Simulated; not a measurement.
## CH$_{9}$OPSi$_{2}$: molecular dynamics (part 2 of 4)

The same run, continued: CH$_{9}$OPSi$_{2}$; RKS PBE-D4/STO-3G. It belongs to a series of runs on one base structure; here: dynamics from the start.

Geometry of the input (Å):
```
C  -1.7736  0.7957  -0.1991
Si -0.3382  -0.4246  -0.3449
P  -0.3403  -1.7488  1.4574
Si 1.6479  0.6700  -0.5513
O  2.1096  1.6398  0.8197
H  -2.7413  0.2710  -0.1246
H  -1.6720  1.4341  0.6945
H  -1.8235  1.4602  -1.0782
H  -0.5617  -1.2084  -1.5604
H  0.4976  -2.7104  0.8277
H  -1.5030  -2.4484  1.0333
H  2.6899  -0.3158  -0.8653
H  1.6079  1.6236  -1.6527
H  2.1877  0.9331  1.5730
```

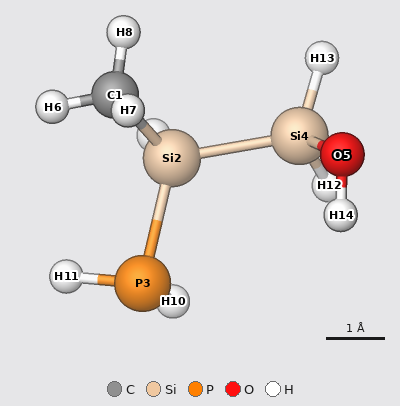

Fig. 1: The geometry at step 15 of the log (ball-and-stick view, seen at a tilt; atoms are numbered from 1 in the order of the input).

```
Total energy: -27929.11121143 eV, -1026.3759059886 hartree
Atom 0 at    -1.794562     0.758967     0.321312 Å, force     0.261439     1.530666    -0.341418 eV/Å
Atom 1 at    -0.506245    -0.481518    -0.175780 Å, force     1.931581     0.114190    -1.847682 eV/Å
Atom 2 at    -0.357210    -2.015932     1.373173 Å, force     0.051002    -0.111855     1.035941 eV/Å
Atom 3 at     1.541963     0.588945    -0.631461 Å, force     0.057320    -0.730832     0.738070 eV/Å
Atom 4 at     2.179618     1.667623     0.600115 Å, force    -0.745141    -0.936959     0.562968 eV/Å
Atom 5 at    -2.804700     0.361978     0.468627 Å, force    -0.129958    -0.226901     0.419054 eV/Å
Atom 6 at    -1.431801     1.334451     1.210434 Å, force    -0.569370    -0.494349    -0.240212 eV/Å
Atom 7 at    -1.889211     1.518137    -0.486773 Å, force    -0.000395    -0.189213     0.174482 eV/Å
Atom 8 at    -0.782621    -1.085821    -1.517251 Å, force    -0.266893     0.283689     0.729610 eV/Å
Atom 9 at     0.431903    -2.907091     0.627038 Å, force     0.316920    -0.109589    -0.384862 eV/Å
Atom 10 at    -1.517524    -2.594433     0.850496 Å, force    -0.592867    -0.458542     0.048656 eV/Å
Atom 11 at     2.638081    -0.380001    -0.960574 Å, force    -0.685613     0.190614     0.087975 eV/Å
Atom 12 at     1.426716     1.450773    -1.757988 Å, force    -0.154114     0.429186    -0.891528 eV/Å
Atom 13 at     1.897612     1.071640     1.422234 Å, force     0.526088     0.709895    -0.091055 eV/Å
Dipole moment:    -0.257649    -0.252501     0.002694 e Å
```

### Trajectory as extended XYZ (Å, eV, eV/Å), 55 of the 101 frames kept, from step=0 to step=100
```
14
Properties=species:S:1:pos:R:3:forces:R:3 step=0 time_fs=0.0 energy=-27929.45821 temperature=278.6
C    -1.7736    0.7957   -0.1991    0.0054  -0.0046   0.0018
Si   -0.3382   -0.4246   -0.3449    0.0030   0.0040   0.0016
P    -0.3403   -1.7488    1.4574   -0.0035  -0.0071   0.0044
Si    1.6479    0.6700   -0.5513    0.0056   0.0002   0.0057
O     2.1096    1.6398    0.8197   -0.0008  -0.0013  -0.0021
H    -2.7413    0.2710   -0.1246   -0.0025  -0.0010  -0.0002
H    -1.6720    1.4341    0.6945    0.0001   0.0025   0.0012
H    -1.8235    1.4602   -1.0782    0.0013   0.0012  -0.0025
H    -0.5617   -1.2084   -1.5604   -0.0019  -0.0010   0.0006
H     0.4976   -2.7104    0.8277    0.0016   0.0008  -0.0018
H    -1.5030   -2.4484    1.0333   -0.0034   0.0027  -0.0029
H     2.6899   -0.3158   -0.8653    0.0024   0.0003  -0.0006
H     1.6079    1.6236   -1.6527   -0.0057   0.0008  -0.0029
H     2.1877    0.9331    1.5730   -0.0015   0.0025  -0.0025
14
Properties=species:S:1:pos:R:3:forces:R:3 step=2 time_fs=2.0 energy=-27929.34187 temperature=223.8
C    -1.7805    0.7944   -0.1920    0.0711   0.5099  -0.3899
Si   -0.3356   -0.4201   -0.3390   -0.1981   0.4583   0.5231
P    -0.3409   -1.7525    1.4632    1.0744  -0.6552  -0.6044
Si    1.6463    0.6691   -0.5561   -0.4588   0.3649   0.0646
O     2.1111    1.6403    0.8103   -0.0347   0.9031  -0.7673
H    -2.7572    0.2653   -0.1269    0.3069   0.2858   0.1797
H    -1.6247    1.4464    0.6909   -0.3591  -0.2471   0.0054
H    -1.8351    1.4927   -1.0661    0.0537  -0.5195   0.3363
H    -0.5541   -1.1625   -1.5453   -0.0961  -0.4814  -0.5870
H     0.4747   -2.7383    0.7523   -0.2882   0.7161   0.6420
H    -1.4625   -2.4796    1.0444   -0.6836  -0.0750  -0.1240
H     2.6339   -0.3415   -0.8410    0.5262  -0.3780  -0.1414
H     1.6019    1.5824   -1.7126    0.0694  -0.1381   0.4157
H     2.2285    0.9833    1.5769    0.0170  -0.7438   0.4472
14
Properties=species:S:1:pos:R:3:forces:R:3 step=4 time_fs=4.0 energy=-27929.23097 temperature=170.1
C    -1.7874    0.7944   -0.1869    0.6239   0.9050  -0.3040
Si   -0.3336   -0.4156   -0.3312   -0.5303   0.5000   0.3735
P    -0.3413   -1.7581    1.4681    1.1870  -0.9005  -0.9408
Si    1.6430    0.6687   -0.5604   -0.3763   0.0185   0.1572
O     2.1132    1.6418    0.8007    0.0922   0.8512  -0.3526
H    -2.7584    0.2720   -0.1258    0.0420   0.1922   0.3253
H    -1.5922    1.4525    0.6885   -0.6052  -0.4144   0.0485
H    -1.8460    1.5155   -1.0416    0.0864  -0.6462   0.1836
H    -0.5516   -1.1325   -1.5554   -0.0670  -0.5265  -0.5082
H     0.4405   -2.7392    0.7011   -0.1278   0.8111   0.8674
H    -1.4454   -2.5125    1.0529   -0.8611   0.0663  -0.0892
H     2.5978   -0.3841   -0.8185    0.5361  -0.2781  -0.1370
H     1.6019    1.5348   -1.7565    0.1154  -0.0687   0.5579
H     2.2698    1.0085    1.5958   -0.1154  -0.5099  -0.1815
14
Properties=species:S:1:pos:R:3:forces:R:3 step=6 time_fs=6.0 energy=-27929.19759 temperature=153.5
C    -1.7923    0.7992   -0.1829    0.8358   0.4271   0.0610
Si   -0.3329   -0.4115   -0.3228   -0.9101   0.2402  -0.3238
P    -0.3408   -1.7663    1.4705    0.2804  -0.8254  -0.9164
Si    1.6394    0.6683   -0.5642    0.0415  -0.8548   0.4515
O     2.1155    1.6448    0.7908    0.3111   0.4932   0.4064
H    -2.7605    0.2846   -0.1138   -0.1137   0.0526   0.3484
H    -1.5846    1.4420    0.6908   -0.6001  -0.2240   0.3089
H    -1.8611    1.5210   -1.0122    0.1131  -0.2585  -0.3809
H    -0.5494   -1.1204   -1.5863    0.0426  -0.2231   0.1321
H     0.3968   -2.7139    0.6800    0.4083   0.2862   0.5723
H    -1.4603   -2.5457    1.0589   -0.4157   0.5117   0.1210
H     2.5822   -0.4292   -0.8047    0.2307   0.1327  -0.0367
H     1.6164    1.4834   -1.7747    0.0982   0.2545   0.2727
H     2.3031    1.0146    1.6102   -0.3221  -0.0123  -1.0165
14
Properties=species:S:1:pos:R:3:forces:R:3 step=7 time_fs=7.0 energy=-27929.17552 temperature=136.4
C    -1.7938    0.8027   -0.1808    0.7337  -0.0405   0.2897
Si   -0.3331   -0.4096   -0.3187   -1.0581   0.1000  -0.6765
P    -0.3405   -1.7706    1.4716   -0.3298  -0.5870  -0.7232
Si    1.6378    0.6679   -0.5654    0.3020  -1.2916   0.6383
O     2.1169    1.6464    0.7870    0.3258   0.5298   0.3848
H    -2.7630    0.2898   -0.1018   -0.0706   0.0207   0.2851
H    -1.5922    1.4315    0.6968   -0.5026  -0.0330   0.4454
H    -1.8688    1.5186   -1.0011    0.1112   0.0208  -0.6624
H    -0.5477   -1.1164   -1.6040    0.0912  -0.0571   0.4796
H     0.3793   -2.6955    0.6815    0.7356  -0.1523   0.2525
H    -1.4763   -2.5554    1.0633   -0.1100   0.7143   0.2144
H     2.5815   -0.4500   -0.7986    0.0321   0.3789   0.0220
H     1.6270    1.4606   -1.7784    0.0794   0.4259   0.0705
H     2.3181    1.0187    1.6048   -0.3399  -0.0289  -1.0202
14
Properties=species:S:1:pos:R:3:forces:R:3 step=9 time_fs=9.0 energy=-27929.15542 temperature=122.5
C    -1.7964    0.8086   -0.1764    0.4297  -0.5055   0.6038
Si   -0.3347   -0.4055   -0.3122   -1.1810  -0.0622  -0.9892
P    -0.3406   -1.7795    1.4740   -1.0654  -0.0710  -0.3786
Si    1.6358    0.6657   -0.5671    0.6544  -1.7218   0.8249
O     2.1191    1.6514    0.7808    0.1605   0.8524  -0.2756
H    -2.7663    0.2951   -0.0704    0.0337  -0.0329   0.0379
H    -1.6230    1.4084    0.7234   -0.2596   0.2340   0.3551
H    -1.8818    1.5148   -0.9984    0.0977   0.2215  -0.6522
H    -0.5385   -1.1115   -1.6230    0.1094   0.1241   0.8537
H     0.3726   -2.6670    0.6861    1.0391  -0.7756  -0.2095
H    -1.5099   -2.5541    1.0782    0.3462   0.8518   0.2520
H     2.5810   -0.4808   -0.7860   -0.2245   0.7018   0.1075
H     1.6498    1.4247   -1.7883    0.0398   0.6048  -0.1660
H     2.3383    1.0213    1.5689   -0.1800  -0.4215  -0.3639
14
Properties=species:S:1:pos:R:3:forces:R:3 step=11 time_fs=11.0 energy=-27929.23619 temperature=176.2
C    -1.7976    0.8117   -0.1717    0.1278  -0.2289   0.7807
Si   -0.3371   -0.4025   -0.3082   -1.0877   0.0651  -0.5819
P    -0.3419   -1.7883    1.4759   -0.6169   0.1477  -0.4216
Si    1.6345    0.6616   -0.5674    0.6157  -1.3457   0.6081
O     2.1200    1.6591    0.7742   -0.0455   1.0732  -0.8977
H    -2.7666    0.3009   -0.0349    0.0328  -0.1618  -0.2887
H    -1.6667    1.3910    0.7602    0.0261   0.2863  -0.1653
H    -1.8902    1.5130   -1.0154    0.1011  -0.0147  -0.0500
H    -0.5217   -1.1003   -1.6069    0.0030  -0.0305   0.5550
H     0.4057   -2.6668    0.6863    0.5764  -0.6228  -0.0410
H    -1.5329   -2.5202    1.1036    0.3533   0.5456   0.0502
H     2.5684   -0.4858   -0.7705   -0.1079   0.5692   0.1132
H     1.6810    1.4089   -1.8026   -0.0310   0.4949  -0.0493
H     2.3506    1.0082    1.5196    0.0527  -0.7775   0.3882
14
Properties=species:S:1:pos:R:3:forces:R:3 step=13 time_fs=13.0 energy=-27929.26030 temperature=177.2
C    -1.7965    0.8140   -0.1652   -0.3106   0.1950   0.9482
Si   -0.3416   -0.4004   -0.3050   -0.7772   0.4092   0.3692
P    -0.3434   -1.7968    1.4774    0.6287   0.2452  -0.6025
Si    1.6349    0.6549   -0.5667    0.2196  -0.4286   0.0909
O     2.1215    1.6694    0.7656    0.1134   0.3085  -0.3246
H    -2.7690    0.3066   -0.0058    0.1266  -0.2310  -0.5414
H    -1.7054    1.3898    0.7927    0.2817   0.1763  -0.7950
H    -1.8965    1.5058   -1.0374    0.1250  -0.2754   0.5667
H    -0.5020   -1.0905   -1.5641   -0.1859  -0.4456  -0.2843
H     0.4562   -2.6938    0.6905   -0.2501  -0.0422   0.4129
H    -1.5396   -2.4699    1.1287   -0.1141  -0.0336  -0.2728
H     2.5474   -0.4728   -0.7540    0.3113   0.0591   0.0541
H     1.7148    1.4110   -1.8170   -0.1314   0.1942   0.2938
H     2.3652    0.9686    1.4828   -0.0371  -0.1311   0.0848
14
Properties=species:S:1:pos:R:3:forces:R:3 step=15 time_fs=15.0 energy=-27929.19149 temperature=149.6
C    -1.7970    0.8158   -0.1575   -0.5754   0.0110   0.9536
Si   -0.3469   -0.3980   -0.3009   -0.4730   0.5414   1.0250
P    -0.3440   -1.8061    1.4783    1.4241   0.4623  -0.5610
Si    1.6355    0.6474   -0.5650   -0.2118   0.4836  -0.3132
O     2.1211    1.6808    0.7570    0.3011  -0.6218   0.2718
H    -2.7712    0.3062    0.0020    0.2079  -0.2392  -0.5552
H    -1.7262    1.4013    0.7959    0.4022   0.1892  -0.8228
H    -1.9010    1.4838   -1.0429    0.1238  -0.1030   0.5113
H    -0.4919   -1.0999   -1.5282   -0.3086  -0.6868  -0.8412
H     0.4951   -2.7220    0.7106   -0.7779   0.2810   0.5577
H    -1.5491   -2.4242    1.1372   -0.4652  -0.4667  -0.4814
H     2.5386   -0.4524   -0.7420    0.7293  -0.4934  -0.0017
H     1.7414    1.4182   -1.8182   -0.2294  -0.0195   0.4527
H     2.3712    0.9245    1.4451   -0.1470   0.6618  -0.1958
14
Properties=species:S:1:pos:R:3:forces:R:3 step=17 time_fs=17.0 energy=-27929.22734 temperature=169.2
C    -1.7986    0.8164   -0.1476   -0.4047  -0.5802   0.5957
Si   -0.3525   -0.3948   -0.2952   -0.2453   0.0849   0.6862
P    -0.3435   -1.8158    1.4780    1.0603   0.6896  -0.3522
Si    1.6359    0.6400   -0.5636   -0.1814   0.7781  -0.4993
O     2.1204    1.6893    0.7497    0.2300  -0.8624   0.1580
H    -2.7664    0.3023   -0.0138    0.0251  -0.2888  -0.3233
H    -1.7275    1.4190    0.7698    0.3739   0.4086  -0.1044
H    -1.8972    1.4622   -1.0253    0.0882   0.3329  -0.1472
H    -0.4930   -1.1314   -1.5243   -0.2956  -0.3691  -0.4472
H     0.5107   -2.7397    0.7508   -0.8365   0.1899   0.3031
H    -1.5755   -2.3920    1.1229   -0.1587  -0.5092  -0.4265
H     2.5572   -0.4480   -0.7261    0.6661  -0.4998   0.0002
H     1.7607    1.4279   -1.8054   -0.2899  -0.1244   0.3883
H     2.3721    0.9050    1.4015   -0.0315   0.7500   0.1685
14
Properties=species:S:1:pos:R:3:forces:R:3 step=19 time_fs=19.0 energy=-27929.25124 temperature=182.2
C    -1.8001    0.8155   -0.1348   -0.2092  -0.8954  -0.1346
Si   -0.3592   -0.3913   -0.2896    0.0240  -0.6226  -0.0456
P    -0.3420   -1.8241    1.4764   -0.2425   0.9653  -0.0726
Si    1.6367    0.6343   -0.5625    0.3184   0.2340  -0.3544
O     2.1192    1.6944    0.7421   -0.0266  -0.3881  -0.3797
H    -2.7604    0.2898   -0.0416   -0.1277  -0.2043   0.0273
H    -1.7126    1.4492    0.7363    0.2097   0.5403   0.7137
H    -1.8908    1.4555   -1.0053    0.0888   0.4748  -0.6232
H    -0.5043   -1.1713   -1.5371   -0.2237   0.1824   0.2922
H     0.4938   -2.7537    0.8003   -0.4164  -0.2461  -0.2324
H    -1.6100   -2.3768    1.0875    0.5866  -0.2705  -0.1330
H     2.6050   -0.4595   -0.7057    0.0667   0.0618   0.0415
H     1.7702    1.4343   -1.7773   -0.2877  -0.0255   0.0087
H     2.3754    0.9144    1.3645    0.2395   0.1940   0.8921
14
Properties=species:S:1:pos:R:3:forces:R:3 step=20 time_fs=20.0 energy=-27929.22374 temperature=171.9
C    -1.8007    0.8141   -0.1278   -0.1321  -0.5241  -0.4386
Si   -0.3630   -0.3901   -0.2873    0.1787  -0.9440  -0.3329
P    -0.3413   -1.8277    1.4758   -0.8865   1.1271   0.0593
Si    1.6367    0.6319   -0.5624    0.5528  -0.0767  -0.1878
O     2.1187    1.6965    0.7377   -0.1238  -0.1983  -0.5349
H    -2.7583    0.2817   -0.0548   -0.1657  -0.1111   0.1839
H    -1.7023    1.4708    0.7287    0.0782   0.3207   0.7136
H    -1.8845    1.4592   -1.0028    0.1009   0.2700  -0.4936
H    -0.5137   -1.1907   -1.5419   -0.1870   0.4164   0.5791
H     0.4773   -2.7630    0.8221   -0.1263  -0.4964  -0.5021
H    -1.6214   -2.3752    1.0667    0.8769  -0.1479   0.0292
H     2.6307   -0.4628   -0.6935   -0.2235   0.3061   0.0372
H     1.7717    1.4379   -1.7611   -0.2730   0.0636  -0.2330
H     2.3778    0.9211    1.3538    0.3303  -0.0055   1.1205
14
Properties=species:S:1:pos:R:3:forces:R:3 step=22 time_fs=22.0 energy=-27929.19245 temperature=133.5
C    -1.8025    0.8099   -0.1142    0.0550   0.7356  -0.7682
Si   -0.3708   -0.3900   -0.2832    0.5069  -1.2701  -0.5110
P    -0.3419   -1.8344    1.4750   -1.3041   1.1619   0.1161
Si    1.6372    0.6272   -0.5631    0.7796  -0.5003   0.2045
O     2.1175    1.7003    0.7289   -0.0528  -0.3837  -0.2264
H    -2.7575    0.2697   -0.0687   -0.2224   0.0570   0.3769
H    -1.6846    1.5154    0.7280   -0.1802  -0.4168   0.2404
H    -1.8692    1.4722   -1.0062    0.0894  -0.3353   0.0816
H    -0.5345   -1.2150   -1.5348   -0.1547   0.6098   0.7408
H     0.4444   -2.7972    0.8458    0.1746  -0.5814  -0.6970
H    -1.6150   -2.3772    1.0251    0.8863  -0.0596   0.2291
H     2.6700   -0.4596   -0.6702   -0.5623   0.5257  -0.0259
H     1.7651    1.4440   -1.7369   -0.2261   0.2188  -0.6030
H     2.3865    0.9329    1.3625    0.2108   0.2383   0.8422
14
Properties=species:S:1:pos:R:3:forces:R:3 step=24 time_fs=24.0 energy=-27929.23587 temperature=152.6
C    -1.8041    0.8062   -0.1029    0.0259   1.3986  -0.6326
Si   -0.3776   -0.3909   -0.2792    0.8032  -1.1575  -0.1589
P    -0.3448   -1.8388    1.4740   -0.6184   0.7626  -0.0234
Si    1.6395    0.6222   -0.5648    0.6529  -0.4065   0.4222
O     2.1165    1.7034    0.7204    0.2032  -0.8277   0.5184
H    -2.7660    0.2657   -0.0651   -0.0412   0.2377   0.4037
H    -1.6743    1.5390    0.7383   -0.3267  -0.9119  -0.1750
H    -1.8520    1.4746   -1.0042    0.0052  -0.5707   0.3227
H    -0.5613   -1.2103   -1.5037   -0.1756   0.3812   0.3307
H     0.4149   -2.8477    0.8446    0.0895  -0.0766  -0.4549
H    -1.5770   -2.3823    0.9947    0.2158  -0.1654   0.2036
H     2.6919   -0.4349   -0.6494   -0.5118   0.3286  -0.1403
H     1.7488    1.4529   -1.7315   -0.1875   0.1851  -0.6039
H     2.3993    0.9513    1.4010   -0.1344   0.8224  -0.0123
14
Properties=species:S:1:pos:R:3:forces:R:3 step=26 time_fs=26.0 energy=-27929.27400 temperature=172.1
C    -1.8049    0.8063   -0.0949   -0.0440   0.9328  -0.4291
Si   -0.3839   -0.3931   -0.2758    1.0585  -0.7219   0.5862
P    -0.3487   -1.8422    1.4733    0.3398   0.1866  -0.2315
Si    1.6427    0.6171   -0.5653    0.2150   0.2373   0.2291
O     2.1156    1.7049    0.7133    0.2129  -0.5511   0.6817
H    -2.7716    0.2693   -0.0422    0.0813   0.2924   0.2570
H    -1.6779    1.5281    0.7439   -0.2374  -0.6457   0.0122
H    -1.8318    1.4608   -0.9943   -0.1535  -0.3218   0.0766
H    -0.5953   -1.1910   -1.4605   -0.2481  -0.1269  -0.4581
H     0.3857   -2.8995    0.8255   -0.0578   0.6143  -0.0544
H    -1.5332   -2.3953    0.9718   -0.6327  -0.3038   0.0814
H     2.6971   -0.4000   -0.6376   -0.1374  -0.1449  -0.2485
H     1.7205    1.4658   -1.7498   -0.1466  -0.1367  -0.1077
H     2.4013    0.9984    1.4434   -0.2498   0.6893  -0.3948
14
Properties=species:S:1:pos:R:3:forces:R:3 step=28 time_fs=28.0 energy=-27929.22856 temperature=161.9
C    -1.8046    0.8095   -0.0888   -0.1510  -0.2680  -0.3399
Si   -0.3887   -0.3955   -0.2722    1.1451  -0.4391   1.0479
P    -0.3521   -1.8456    1.4719    0.4942  -0.3544  -0.4910
Si    1.6465    0.6120   -0.5649   -0.4076   1.0778  -0.0891
O     2.1140    1.7053    0.7078   -0.1246   0.4579  -0.1506
H    -2.7748    0.2825   -0.0063    0.1353   0.2126   0.0474
H    -1.6814    1.4939    0.7470   -0.0180   0.1954   0.6243
H    -1.8193    1.4328   -0.9867   -0.2775   0.2237  -0.3850
H    -0.6428   -1.1794   -1.4297   -0.2626  -0.4586  -0.9712
H     0.3585   -2.9301    0.8024   -0.0374   0.9939   0.1932
H    -1.5169   -2.4179    0.9500   -0.8142  -0.1806   0.1625
H     2.6898   -0.3719   -0.6365    0.3991  -0.6930  -0.3264
H     1.6854    1.4759   -1.7803   -0.0654  -0.5224   0.5397
H     2.3879    1.0724    1.4714   -0.0156  -0.2454   0.1382
14
Properties=species:S:1:pos:R:3:forces:R:3 step=30 time_fs=30.0 energy=-27929.22447 temperature=149.4
C    -1.8035    0.8107   -0.0851   -0.0417  -0.3620   0.0310
Si   -0.3926   -0.3991   -0.2662    0.9819  -0.7062   0.5257
P    -0.3551   -1.8499    1.4682   -0.3004  -0.6120  -0.6154
Si    1.6489    0.6089   -0.5642   -0.5885   1.0762  -0.0931
O     2.1121    1.7061    0.7030   -0.2721   1.0182  -0.6616
H    -2.7711    0.2988    0.0350   -0.0434  -0.0219  -0.1440
H    -1.6816    1.4713    0.7690    0.1132   0.4578   0.4350
H    -1.8222    1.4123   -0.9950   -0.3149   0.4061  -0.2891
H    -0.7028   -1.1803   -1.4351   -0.0514  -0.2072  -0.5723
H     0.3297   -2.9257    0.7874    0.2480   0.7884   0.0975
H    -1.5331   -2.4468    0.9319   -0.2890   0.2080   0.4737
H     2.6943   -0.3693   -0.6482    0.4425  -0.7216  -0.3362
H     1.6463    1.4677   -1.7957    0.0464  -0.5763   0.7632
H     2.3747    1.1324    1.5005    0.0693  -0.7475   0.3856
```

The PBE-D4/STO-3G dynamics run behind this (14 atoms in its input) took 6.7 min on one thread of Intel Xeon Platinum 8259CL (Skylake/Cascade Lake), with a peak memory of 0.12 GiB. The command was `dft run input.yaml --threads 1 --pin off --max-ram 2048MiB --backend cpu --events-out ev --progress --plain --runs-dir out`. The host was shared with other jobs. The program was a development build.
